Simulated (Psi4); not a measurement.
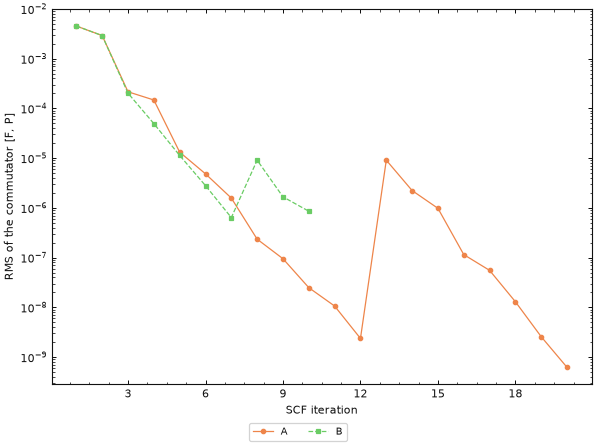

Two SCF runs that differ in one setting.
The run: SiF2, by RHF HF, 6-311G(2df,2pd) (Psi4).

A: damping_percentage set to 10
B: usual settings

Q: How did each SCF end?

A: Run B converged in 10 iterations. Run A converged in 20 iterations. Damping keeps part of the old density at each step, which slows an SCF that didn't need it. Both end at the same energy within 1 meV.

Time and hardware: of two timed runs behind this (inputs of 3 atoms), the shorter took 6.9 s of wall time and the longer 11 s, on one thread of AMD EPYC 7B13 (Zen 3). The hosts were shared, so the times are rough.
